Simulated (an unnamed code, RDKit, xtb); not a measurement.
**Isomers of C5H9Cl2F, a sample narrowed down**

Which of a sample of isomers of C5H9Cl2F is the most stable in the gas at 298.15 K, and what are its properties? The sample is small against all isomers, and the most stable one of this formula need not be in it.

Plan: many cheap relaxations first (GFN2-xTB), then density-functional screening, relaxation at PBE-D3(BJ)/def2-SVP, vibrations (at GFN2-xTB) and a final energy. The numbers are computed, not measured.

### Step 1. Drawing up candidates

Isomers were taken from a list of plausible structures; this is a sample, not all of them. That gives 7 candidates.

```csv
label,SMILES,spin
c148,CC[C@](C)(F)C(Cl)Cl,singlet
c163,CC(CF)(CCl)CCl,singlet
c258,CC(C)[C@](F)(Cl)CCl,singlet
c460,CC(C)(Cl)C[C@H](F)Cl,singlet
c551,CC[C@@H](CCl)[C@@H](F)Cl,singlet
c714,C[C@@H](F)[C@@H](Cl)CCCl,singlet
c971,CC[C@@](C)(Cl)[C@H](F)Cl,singlet
```

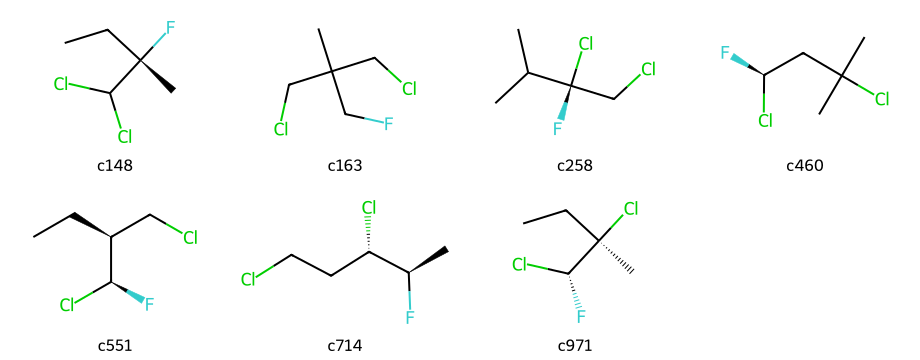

Structural formulas of the candidates.

Candidates are built by distance geometry, with a force field where one applies, in up to four conformers (letters a to d).

### Step 2. Search with GFN2-xTB

All 28 starts are relaxed the same way. One of them, c714a (taken from a list of plausible isomers, embedded by distance geometry and MMFF94), in full:

Input file start.xyz:

```xyz
17
c714a
C      0.316778    -0.552344     2.283445
C      0.183763    -0.951693     0.831712
C     -0.914149    -0.309825     0.111217
C     -1.095547    -0.877969    -1.322373
C     -2.281154    -0.328002    -2.141164
Cl    -0.738834     1.494507     0.017095
Cl    -3.804548    -0.825221    -1.407698
F     -0.002794    -2.316844     0.811727
H      1.066110    -1.128951     2.786285
H     -0.614263    -0.758580     2.823095
H      0.535001     0.498210     2.380159
H      1.197255    -0.760514     0.290868
H     -1.918911    -0.506350     0.595695
H     -0.158915    -0.654000    -1.929415
H     -1.150850    -1.947554    -1.294370
H     -2.222085    -0.768868    -3.142738
H     -2.264228     0.726860    -2.277932
```

The run is started by

```bash
xtb start.xyz --gfn 2 --opt
```

Output, cut to the lines that bear on the results:

```text
* xtb version 6.7.1
[...]
          :  # basis functions                  53          :
[...]
          :  # electrons                        50          :
[...]
          :  Hamiltonian                  GFN2-xTB          :
[...]
          :  net charge                          0          :
          :  unpaired electrons                  0          :
[...]
   *** convergence criteria satisfied after 14 iterations ***
[...]
   *** GEOMETRY OPTIMIZATION CONVERGED AFTER 9 ITERATIONS ***
[...]
   *** convergence criteria satisfied after 3 iterations ***
[...]
         ::                     SUMMARY                     ::
         :::::::::::::::::::::::::::::::::::::::::::::::::::::
         :: total energy             -29.141801351524 Eh    ::
         :: gradient norm              0.000542199976 Eh/a0 ::
         :: HOMO-LUMO gap              6.502069657068 eV    ::
         ::.................................................::
         :: SCC energy               -29.363131941156 Eh    ::
         :: -> isotropic ES            0.025411396462 Eh    ::
         :: -> anisotropic ES          0.000147335285 Eh    ::
         :: -> anisotropic XC          0.005079995942 Eh    ::
         :: -> dispersion             -0.012774397651 Eh    ::
         :: repulsion energy           0.221330589632 Eh    ::
         :: add. restraining           0.000000000000 Eh    ::
         :: total charge              -0.000000000000 e     ::
         :::::::::::::::::::::::::::::::::::::::::::::::::::::
[...]
        25        2.0000           -0.4173508             -11.3567 (HOMO)
        26                         -0.1784041              -4.8546 (LUMO)
[...]
     #   Z          covCN         q      C6AA      α(0)
     1   6          3.754    -0.120    22.861     6.818
     2   6          3.701     0.142    18.426     6.138
     3   6          3.767     0.060    19.615     6.312
     4   6          3.862    -0.066    21.729     6.629
     5   6          3.714     0.026    20.256     6.430
     6  17          0.963    -0.202   105.519    15.715
     7  17          0.916    -0.205   105.602    15.721
     8   9          0.785    -0.257    11.838     4.064
     9   1          0.925     0.065     2.143     2.290
    10   1          0.925     0.062     2.173     2.305
    11   1          0.925     0.064     2.154     2.295
    12   1          0.923     0.055     2.263     2.353
    13   1          0.924     0.082     1.959     2.189
    14   1          0.924     0.064     2.154     2.295
[...]
     #   Z sym  total        # sym  WBO       # sym  WBO       # sym  WBO
 ---------------------------------------------------------------------------
     1   6      3.988 --     2      1.008    10      0.983     9      0.982
                            11      0.981
     2   6      3.903 --     1      1.008     3      0.982    12      0.961
                             8      0.922
     3   6      3.938 --     4      1.006     2      0.982    13      0.963
                             6      0.936
     4   6      3.991 --     5      1.018     3      1.006    14      0.966
                            15      0.962
     5   6      3.940 --     4      1.018    16      0.978    17      0.975
                             7      0.950
     6  17      1.006 --     3      0.936
     7  17      0.996 --     5      0.950
     8   9      0.999 --     2      0.922
[...]
molecular dipole:
                 x           y           z       tot (Debye)
 q only:        0.714       0.167      -0.165
   full:        0.661       0.260      -0.219       1.889
molecular quadrupole (traceless):
[...]
          | TOTAL ENERGY              -29.141801351524 Eh   |
          | GRADIENT NORM               0.000542199976 Eh/α |
          | HOMO-LUMO GAP               6.502069657068 eV   |
           -------------------------------------------------
[...]
```

### Step 3. What the search left

28 of the 28 relaxations converged. 28 distinct structures remain, the lowest 22 here:

```csv
label,start,SMILES after,spin,energy (kcal/mol)
c460b,drawn,CC(C)(Cl)C[C@H](F)Cl,singlet,0.0
c460a,drawn,CC(C)(Cl)C[C@H](F)Cl,singlet,0.9
c460d,drawn,CC(C)(Cl)C[C@H](F)Cl,singlet,2.0
c714a,drawn,C[C@@H](F)[C@@H](Cl)CCCl,singlet,2.1
c971a,drawn,CC[C@@](C)(Cl)[C@H](F)Cl,singlet,2.1
c460c,drawn,CC(C)(Cl)C[C@H](F)Cl,singlet,2.3
c971c,drawn,CC[C@@](C)(Cl)[C@H](F)Cl,singlet,2.3
c971b,drawn,CC[C@@](C)(Cl)[C@H](F)Cl,singlet,2.5
c258a,drawn,CC(C)[C@](F)(Cl)CCl,singlet,2.8
c971d,drawn,CC[C@@](C)(Cl)[C@H](F)Cl,singlet,2.9
c258b,drawn,CC(C)[C@](F)(Cl)CCl,singlet,3.4
c163a,drawn,CC(CF)(CCl)CCl,singlet,3.6
c163b,drawn,CC(CF)(CCl)CCl,singlet,3.9
c714c,drawn,C[C@@H](F)[C@@H](Cl)CCCl,singlet,4.2
c148a,drawn,CC[C@](C)(F)C(Cl)Cl,singlet,4.2
c148b,drawn,CC[C@](C)(F)C(Cl)Cl,singlet,4.4
c163c,drawn,CC(CF)(CCl)CCl,singlet,4.6
c163d,drawn,CC(CF)(CCl)CCl,singlet,4.7
c714d,drawn,C[C@@H](F)[C@@H](Cl)CCCl,singlet,4.7
c551a,drawn,CC[C@@H](CCl)[C@@H](F)Cl,singlet,5.1
c258c,drawn,CC(C)[C@](F)(Cl)CCl,singlet,5.1
c714b,drawn,C[C@@H](F)[C@@H](Cl)CCCl,singlet,5.3
```

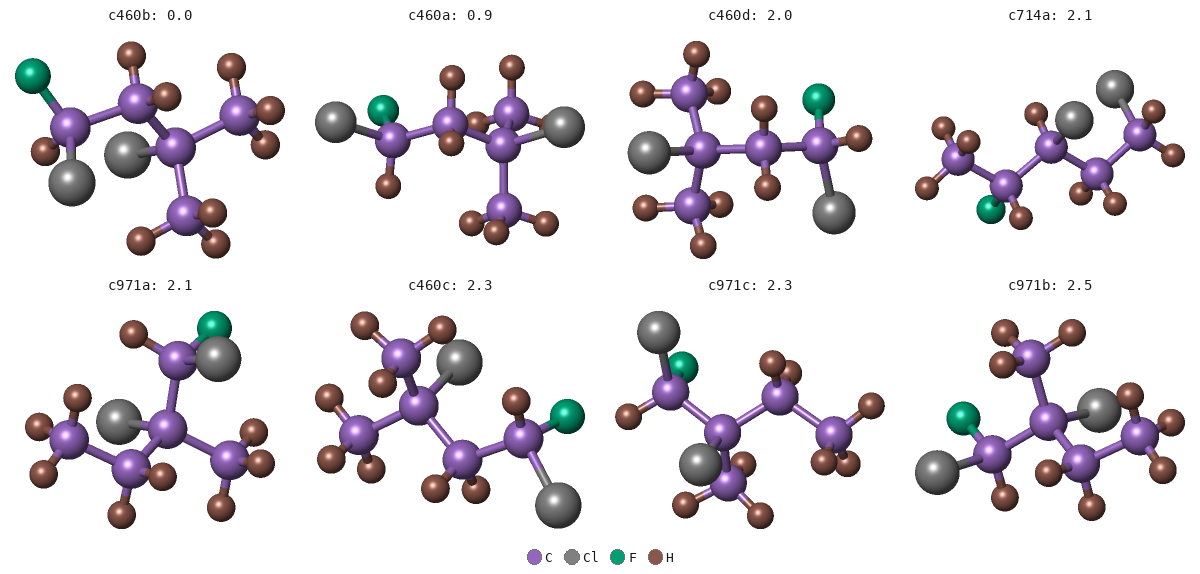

The 8 lowest minima that did not fall apart, with their GFN2-xTB energies in kcal/mol.

### Step 4. Screening with a density functional

A choice of the minima (the low ones first, few conformers of a pattern, up to a cap) and the lowest that fell apart get a single point at r2SCAN-D4/def2-SVP on the tight-binding geometry, and one at HF/STO-3G for comparison. The lowest singlets are also tried as triplets at the same geometry (label ending in t). Within 30 kcal/mol but not screened, among others: c460d, c460c, c971b, c971d, c163c, c163d, c714d, c258c, c714b, c258d and 4 more. The first, c460b:

Input file input.yaml:

```yaml
basis:
  gaussian:
    orbitals: def2-SVP
crystal:
  periodic: [false, false, false]
  atoms:
    - {symbol: C, position_ang: [1.523425, -0.352028, 0.503968]}
    - {symbol: C, position_ang: [0.255425, -0.344544, -0.335089]}
    - {symbol: C, position_ang: [0.113499, -1.639644, -1.124727]}
    - {symbol: C, position_ang: [0.166008, 0.852404, -1.285756]}
    - {symbol: C, position_ang: [0.181515, 2.216114, -0.610454]}
    - {symbol: Cl, position_ang: [-1.154961, -0.250076, 0.797505]}
    - {symbol: Cl, position_ang: [1.840692, 2.808063, -0.313800]}
    - {symbol: F, position_ang: [-0.425961, 3.129703, -1.416982]}
    - {symbol: H, position_ang: [1.558113, -1.249163, 1.117545]}
    - {symbol: H, position_ang: [1.569584, 0.513590, 1.158070]}
    - {symbol: H, position_ang: [2.394224, -0.340326, -0.147534]}
    - {symbol: H, position_ang: [0.949035, -1.743292, -1.813599]}
    - {symbol: H, position_ang: [-0.812548, -1.646563, -1.694128]}
    - {symbol: H, position_ang: [0.110304, -2.493482, -0.452211]}
    - {symbol: H, position_ang: [-0.776238, 0.793912, -1.837925]}
    - {symbol: H, position_ang: [0.983772, 0.796639, -2.007050]}
    - {symbol: H, position_ang: [-0.355210, 2.223148, 0.344901]}
hamiltonian:
  xc: r2scan
  dispersion: d4
scf:
  lower_state_search: "off"
```

The run is started by

```bash
dft run input.yaml --threads 4 --pin off --max-ram 7830MiB --events-out events.jsonl --progress --plain --runs-dir runs
```

Output, cut to the lines that bear on the results:

```text
Warning: RAYON_NUM_THREADS=4 ignored (pool sized by the plan → 4); use --threads N
Functional definition: r2SCAN
  name "r2SCAN"
[...]
1850 factors; their error is unknown
[...]
mean field -33074.70033478 eV, -1215.4728184662 hartree, gradient 5.6e-6 eV, S^2 0.000000; 0 other end points of the search recorded, 0 dependent functions left out
reference -33074.70034433 eV, -1215.4728188169 hartree; 41, 41 occupied and 124, 124 virtual orbitals, 1850 factors
Total energy: -33074.83008066 eV, -1215.4775865393 hartree
Checks for a lower state left out: stability, starts, cluster_reference, orbital_swaps, neighbouring_geometries, increment
```

Wall time 2.7 s (4 threads of Arm Neoverse V1, shared host); peak memory 0.25 GiB.

Relative energies in kcal/mol, each column from its lowest structure that stays in one piece:

```csv
label,SMILES,spin,GFN2-xTB,HF/STO-3G,r2SCAN-D4/def2-SVP
c258a,CC(C)[C@](F)(Cl)CCl,singlet,2.8,0.4,0.0
c971a,CC[C@@](C)(Cl)[C@H](F)Cl,singlet,2.1,1.4,0.6
c460b,CC(C)(Cl)C[C@H](F)Cl,singlet,0.0,0.1,1.2
c258b,CC(C)[C@](F)(Cl)CCl,singlet,3.4,1.8,1.5
c460a,CC(C)(Cl)C[C@H](F)Cl,singlet,0.9,0.0,1.6
c714a,C[C@@H](F)[C@@H](Cl)CCCl,singlet,2.1,1.0,2.0
c971c,CC[C@@](C)(Cl)[C@H](F)Cl,singlet,2.3,2.9,2.1
c714c,C[C@@H](F)[C@@H](Cl)CCCl,singlet,4.2,2.2,3.6
c148a,CC[C@](C)(F)C(Cl)Cl,singlet,4.2,7.2,3.7
c148b,CC[C@](C)(F)C(Cl)Cl,singlet,4.4,7.2,4.4
c551a,CC[C@@H](CCl)[C@@H](F)Cl,singlet,5.1,1.7,5.0
c551b,CC[C@@H](CCl)[C@@H](F)Cl,singlet,6.5,2.1,5.4
c163a,CC(CF)(CCl)CCl,singlet,3.6,5.1,6.2
c163b,CC(CF)(CCl)CCl,singlet,3.9,5.5,6.5
c971at,CC[C@@](C)(Cl)[C@H](F)Cl,triplet,–,–,149.2
c258at,CC(C)[C@](F)(Cl)CCl,triplet,–,–,151.8
c460bt,CC(C)(Cl)C[C@H](F)Cl,triplet,–,–,159.0
```

### Step 5. Relaxing the best candidates

6 candidates are relaxed at PBE-D3(BJ)/def2-SVP (chosen among the lowest in one piece, one conformer a pattern). The first, c258a:

Input file input.yaml:

```yaml
crystal:
  periodic: [false, false, false]
  atoms:
    - {symbol: C, position_ang: [0.444482, 1.872585, 0.529051]}
    - {symbol: C, position_ang: [0.488150, 0.772881, -0.530864]}
    - {symbol: C, position_ang: [1.589821, -0.238480, -0.228319]}
    - {symbol: C, position_ang: [-0.879188, 0.095577, -0.659220]}
    - {symbol: C, position_ang: [-0.974394, -1.043214, -1.667632]}
    - {symbol: Cl, position_ang: [-1.404485, -0.604420, 0.912534]}
    - {symbol: Cl, position_ang: [-0.307933, -0.575455, -3.249788]}
    - {symbol: F, position_ang: [-1.816937, 1.038614, -0.981519]}
    - {symbol: H, position_ang: [0.304831, 1.443707, 1.518079]}
    - {symbol: H, position_ang: [-0.370304, 2.564293, 0.329544]}
    - {symbol: H, position_ang: [1.378968, 2.427010, 0.519314]}
    - {symbol: H, position_ang: [0.679759, 1.236659, -1.504934]}
    - {symbol: H, position_ang: [1.740166, -0.919820, -1.061166]}
    - {symbol: H, position_ang: [1.346173, -0.811794, 0.663073]}
    - {symbol: H, position_ang: [2.522786, 0.289848, -0.052530]}
    - {symbol: H, position_ang: [-2.022991, -1.302729, -1.820087]}
    - {symbol: H, position_ang: [-0.420901, -1.911156, -1.314630]}
basis:
  gaussian: {orbitals: def2-SVP}
hamiltonian: {xc: pbe, dispersion: d3bj}
scf: {lower_state_search: "off"}
relax: {f_tol: 0.006}
```

The run is started by

```bash
dft run input.yaml --threads 4 --pin off --max-ram 7830MiB --events-out events.jsonl --progress --plain --runs-dir runs
```

Output, cut to the lines that bear on the results:

```text
Warning: RAYON_NUM_THREADS=4 ignored (pool sized by the plan → 4); use --threads N
[...]
Functional definition: PBE
  name "PBE"
[...]
1850 factors; their error is unknown
[...]
mean field -33060.43066577 eV, -1214.9484178022 hartree, gradient 3.0e-6 eV, S^2 0.000000; 0 other end points of the search recorded, 0 dependent functions left out
[...]
reference -33060.43070159 eV, -1214.9484191187 hartree; 41, 41 occupied and 124, 124 virtual orbitals, 1850 factors
relax step   1: F+E_penalty+E_count = -33060.94094948 eV  Δ(F+E_penalty+E_count) = +0.000e0 eV  max|allowed force component| = 7.727e-1 eV/Å  Δτ_max = 0.0000 Å  (20 SCF iters, accepted)
[...]
relax step   6: F+E_penalty+E_count = -33061.04211022 eV  Δ(F+E_penalty+E_count) = -3.427e-4 eV  max|allowed force component| = 1.092e-2 eV/Å  Δτ_max = 0.0044 Å  (21 SCF iters, accepted)
[...]
Atom 8 at     0.277094     1.484779     1.556165 Å, force    -0.001147     0.000060    -0.000204 eV/Å
Atom 9 at    -0.374768     2.605028     0.316343 Å, force     0.000061     0.001111    -0.000236 eV/Å
Atom 10 at     1.399113     2.448556     0.537783 Å, force    -0.000138    -0.000467    -0.000208 eV/Å
Atom 11 at     0.671540     1.216780    -1.499268 Å, force     0.000798    -0.000078    -0.000043 eV/Å
Atom 12 at     1.734828    -0.961098    -1.053683 Å, force    -0.000522     0.000164    -0.000211 eV/Å
Atom 13 at     1.392764    -0.817930     0.709946 Å, force    -0.000211     0.000289    -0.000122 eV/Å
Atom 14 at     2.566774     0.281968    -0.080226 Å, force    -0.000771     0.000067    -0.000598 eV/Å
Atom 15 at    -2.036933    -1.334952    -1.787785 Å, force    -0.000185     0.000424     0.000452 eV/Å
Atom 16 at    -0.383801    -1.907353    -1.343646 Å, force    -0.000428    -0.000467     0.001594 eV/Å
Dipole moment:     0.239542    -0.108537     0.067240 e Å
Checks for a lower state left out: stability, starts, cluster_reference, orbital_swaps, neighbouring_geometries, increment
```

Wall time 13 s (4 threads of Arm Neoverse V1, shared host); peak memory 0.25 GiB.

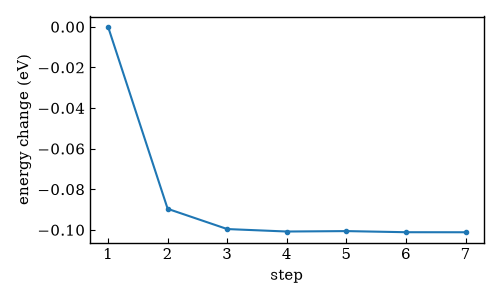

Energy along the run, all evaluated steps.

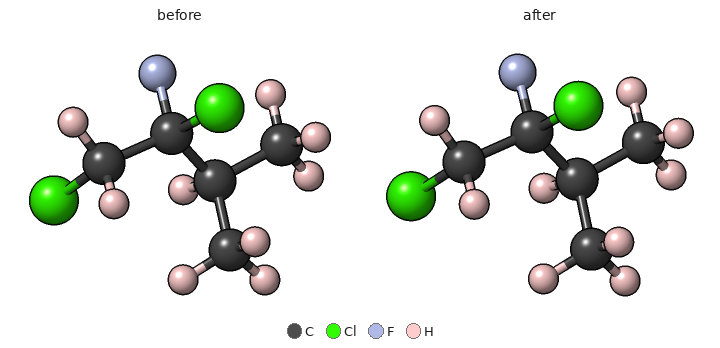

Before and after, at one scale.

After the run. Bond lengths: C1–C2 1.532 Å, C2–C3 1.531 Å, C2–C4 1.535 Å, C4–C5 1.529 Å, C4–Cl6 1.839 Å, C5–Cl7 1.801 Å, C4–F8 1.372 Å, C1–H9 1.108 Å, C1–H10 1.106 Å, C1–H11 1.108 Å, C2–H12 1.113 Å, C3–H13 1.108 Å, C3–H14 1.109 Å, C3–H15 1.108 Å, C5–H16 1.105 Å, C5–H17 1.104 Å. Some angles: C1–C2–C3 112.6°, C1–C2–C4 111.6°, C3–C2–C4 112.7°, C2–C4–C5 116.9°, C2–C4–Cl6 110.7°, C2–C4–F8 108.9°, C5–C4–Cl6 104.0°, C5–C4–F8 108.6°, Cl6–C4–F8 107.1°, C4–C5–Cl7 112.2°.

### Step 6. The relaxed candidates

```csv
label,spin,r2SCAN-D4/def2-SVP (kcal/mol),"PBE-D3(BJ)/def2-SVP, relaxed (kcal/mol)",time
c258a,singlet,0.0,0.0,13 s
c971a,singlet,0.6,0.8,13 s
c460b,singlet,1.2,0.9,17 s
c714a,singlet,2.0,1.8,11 s
c148a,singlet,3.7,3.7,11 s
c551a,singlet,5.0,4.1,16 s
```

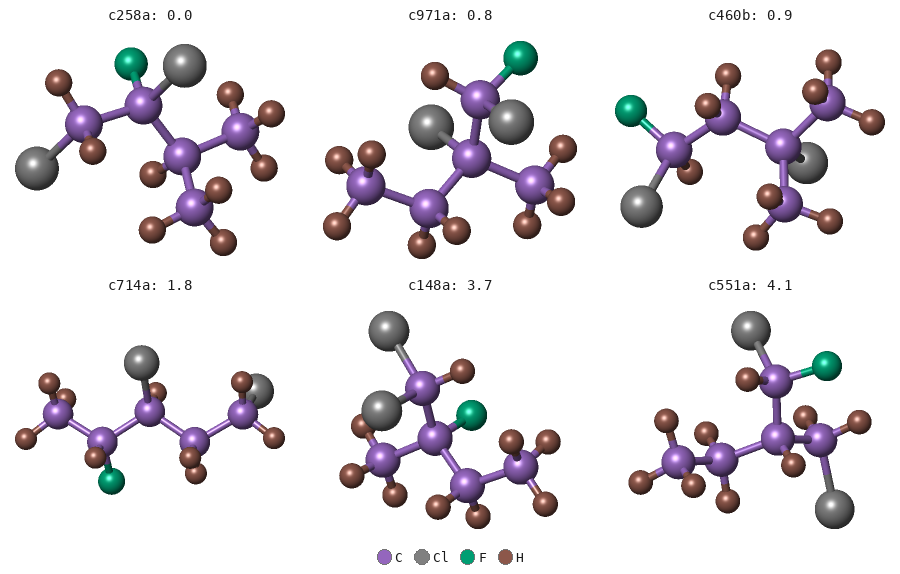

The relaxed structures, with energies at PBE-D3(BJ)/def2-SVP in kcal/mol.

### Step 7. Are they minima? Harmonic frequencies

The lowest few in one piece go on as finalists (c551a drops out). In this search the thermal terms come from GFN2-xTB at its own nearest minimum. The first, c258a:

Input file start.xyz:

```xyz
17
c258a
C      0.441486     1.891886     0.538452
C      0.489120     0.765399    -0.498588
C      1.603056    -0.246740    -0.217032
C     -0.883392     0.101584    -0.673234
C     -0.976326    -1.040806    -1.685303
Cl    -1.446087    -0.654930     0.905611
Cl    -0.373332    -0.560352    -3.312833
F     -1.803133     1.062288    -1.011797
H      0.277094     1.484779     1.556165
H     -0.374768     2.605028     0.316343
H      1.399113     2.448556     0.537783
H      0.671540     1.216780    -1.499268
H      1.734828    -0.961098    -1.053683
H      1.392764    -0.817930     0.709946
H      2.566774     0.281968    -0.080226
H     -2.036933    -1.334952    -1.787785
H     -0.383801    -1.907353    -1.343646
```

The run is started by

```bash
xtb start.xyz --gfn 2 --ohess tight
```

Output, cut to the lines that bear on the results:

```text
* xtb version 6.7.1
[...]
          :  # basis functions                  53          :
[...]
          :  # electrons                        50          :
[...]
          :  Hamiltonian                  GFN2-xTB          :
[...]
          :  net charge                          0          :
          :  unpaired electrons                  0          :
[...]
   *** convergence criteria satisfied after 14 iterations ***
[...]
   *** GEOMETRY OPTIMIZATION CONVERGED AFTER 10 ITERATIONS ***
[...]
   *** convergence criteria satisfied after 3 iterations ***
[...]
         ::                     SUMMARY                     ::
         :::::::::::::::::::::::::::::::::::::::::::::::::::::
         :: total energy             -29.140766438046 Eh    ::
         :: gradient norm              0.000205078168 Eh/a0 ::
         :: HOMO-LUMO gap              6.067554509796 eV    ::
         ::.................................................::
         :: SCC energy               -29.364672729805 Eh    ::
         :: -> isotropic ES            0.024886690266 Eh    ::
         :: -> anisotropic ES          0.000549432744 Eh    ::
         :: -> anisotropic XC          0.004207517528 Eh    ::
         :: -> dispersion             -0.014000682928 Eh    ::
         :: repulsion energy           0.223906291758 Eh    ::
         :: add. restraining           0.000000000000 Eh    ::
         :: total charge               0.000000000000 e     ::
         :::::::::::::::::::::::::::::::::::::::::::::::::::::
[...]
        25        2.0000           -0.4284901             -11.6598 (HOMO)
        26                         -0.2055111              -5.5922 (LUMO)
[...]
molecular dipole:
                 x           y           z       tot (Debye)
 q only:        0.789      -0.261       0.260
   full:        0.595      -0.318       0.225       1.806
molecular quadrupole (traceless):
[...]
          | TOTAL ENERGY              -29.140766438095 Eh   |
          | TOTAL ENTHALPY            -28.998788978024 Eh   |
          | TOTAL FREE ENERGY         -29.044914457341 Eh   |
          | GRADIENT NORM               0.000203882469 Eh/α |
[...]
```

### Step 8. Thermal terms of the finalists

As xtb prints them, at 298.15 K, with its own treatment of low modes:

```csv
label,SMILES,spin,lowest mode (cm⁻¹),zero-point (kcal/mol),G − E (kcal/mol)
c258a,CC(C)[C@](F)(Cl)CCl,singlet,66,82.3,60.1
c971a,CC[C@@](C)(Cl)[C@H](F)Cl,singlet,66,82.4,60.3
c460b,CC(C)(Cl)C[C@H](F)Cl,singlet,43,82.3,60.1
c714a,C[C@@H](F)[C@@H](Cl)CCCl,singlet,43,82.5,59.9
c148a,CC[C@](C)(F)C(Cl)Cl,singlet,52,82.2,60.0
```

[end of part 1 of 2]
